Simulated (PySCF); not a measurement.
**C₅H₁₄O₂Si₂: density, localisation and related maps**

```xyz
23

C     3.8921    0.7011    0.8590
C     2.9434   -0.4260    0.4831
O     1.7371    0.1156    0.0116
Si    0.4461   -0.6791   -0.5323
C    -0.8928    0.6018   -0.9073
C    -2.2354   -0.0533   -0.5451
C    -3.3373    0.9813   -0.3387
Si   -1.8948   -1.2242    0.9286
O    -0.3160   -1.5446    0.6372
H     3.4407    1.3247    1.6257
H     4.0985    1.3175   -0.0118
H     4.8249    0.2908    1.2355
H     3.3838   -1.0518   -0.3019
H     2.7379   -1.0633    1.3503
H     0.7588   -1.6565   -1.5727
H    -0.7409    1.4835   -0.2810
H    -0.9028    0.9493   -1.9394
H    -2.5288   -0.6816   -1.3957
H    -4.2896    0.4936   -0.1397
H    -3.1041    1.6274    0.5052
H    -3.4518    1.6070   -1.2237
H    -2.5864   -2.5055    0.8508
H    -1.9870   -0.5809    2.2367
```

Geometry: GFN2-xTB.

Level of theory: PBE0/pcSseg-1, SCF density, gas phase, non-relativistic (PySCF 2.14.0).

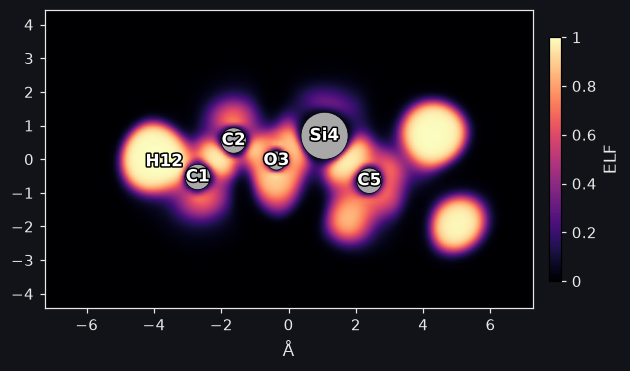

Figure 1. Electron localisation function on the plane of atoms C2, C1 and H12. Grey discs cover the atomic cores.

### What does the map show?

The plane passes through C, O, Si and H nuclei.
C–O (1.40 Å): the ELF peaks at about 0.90 between the atoms (a polar covalent bond).
C–C (1.52 Å): the ELF peaks at about 0.95 between the atoms (localised, covalent bonding).
Si–O (1.61 Å): the ELF peaks at about 0.85 between the atoms, as expected for a polar covalent bond.
C–Si (1.89 Å): the ELF peaks at about 0.95 between the atoms (a shared electron pair).
C–H (1.09 Å): the ELF climbs to about 1 towards the hydrogen, as it does in any bond to H: an ordinary covalent bond to hydrogen.
The ELF also peaks beside O3, away from the bonds: lone-pair regions.

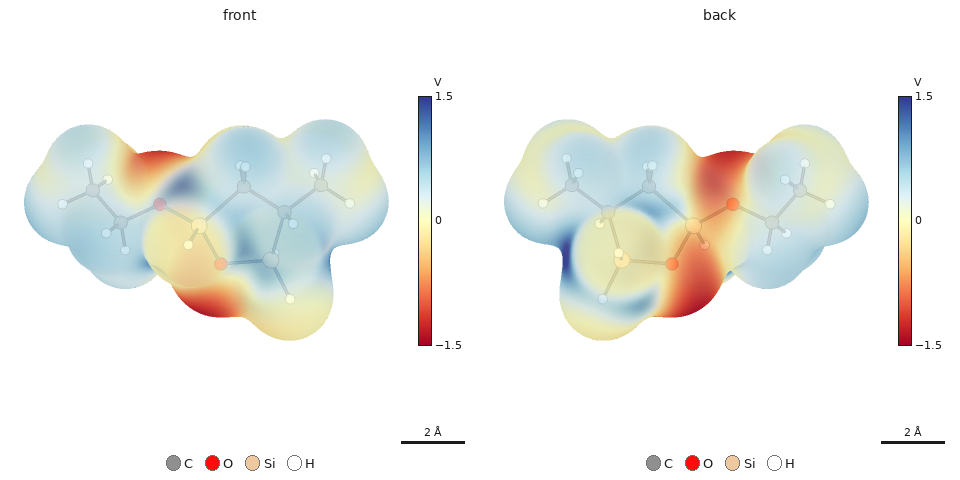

Figure 2. The electrostatic potential painted on the density surface at 0.002 e/bohr³, seen from the front and from behind; the colour scale runs from red (negative) to blue (positive).

### Where is the surface potential most negative and most positive?

The most negative region (about −1.4 V, or −32 kcal/mol for a unit charge) lies over O9, the most positive (about +1.4 V, or +32 kcal/mol for a unit charge) over Si8. O9 is a likely acceptor of a hydrogen bond.

Timing: the PBE0/pcSseg-1 NMR shielding run behind this (23 atoms in its input) needed 1.7 min of wall time on one thread of Arm Neoverse N1, with a peak memory of 1.1 GiB. The host was shared with other jobs, which can slow a run.
